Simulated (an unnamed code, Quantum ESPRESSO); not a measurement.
# Co(0001), 5 layers against a metal electrode: the electrode's level over the Fermi level at a withheld member of a series

How the rows were computed: Quantum ESPRESSO 7.5, PBE, GBRV ultrasoft. The slab is relaxed neutral, then held. ESM with bc3: vacuum below and a metal electrode about 6 Å above the top atoms. Cold smearing of 0.02 Ry. Charges are set per cell from the starting area. The slabs take the lattice constants of the bulk relaxed by the same program. The series steps the charge of the slab (positive: electrons removed).

| charge of the slab | electrode's level over the Fermi level (eV) |
| --- | --- |
| 1 ×10¹³ e/cm² | 5.763 |
| 2 ×10¹³ e/cm² | 6.545 |
| 3 ×10¹³ e/cm² | 7.335 |
| 4.5 ×10¹³ e/cm² | 8.527 |
| 6 ×10¹³ e/cm² | 9.731 |
| 7 ×10¹³ e/cm² | 10.536 |

One more run was made and is withheld. What is the electrode's level over the Fermi level at 8 ×10¹³ e/cm²?

**Fit.** The rows at 6 ×10¹³ e/cm² and 7 ×10¹³ e/cm² give a slope of (10.536 − (9.731))/(7 − (6)) = 0.805, so a straight line gives 11.341 eV. A parabola through these and the row at 4.5 ×10¹³ e/cm² gives 11.343 eV.

**Check.** 11.348 eV. The line misses by −0.007 and the parabola by −0.005 eV. Both misses are under 5 % of the step from the nearer row.

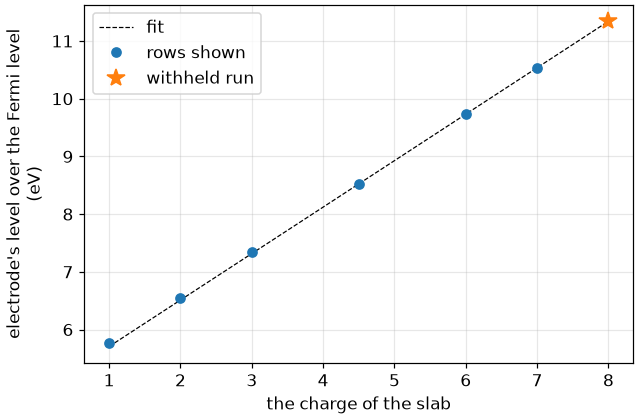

The rows shown, the fit and the withheld run.

Caveats: Vacuum fills the gap; ions don't answer the charge; added electrons can spill towards the electrode at the most negative charges. Charges count on the starting cell, which the relaxation changed by some per cent. Members without a usable value, or on the other side of zero field or charge, are not listed.

Wall times in the study that this comes from, which may hold more runs than are used here (Quantum ESPRESSO's pw.x, SCF, PBE, spin-polarised, Co, 5 atoms, k-mesh 12×12×1, cutoff 40 Ry): 10 runs, 82 s to 2.7 min each, on 4 MPI ranks of Arm Neoverse V1, shared host.
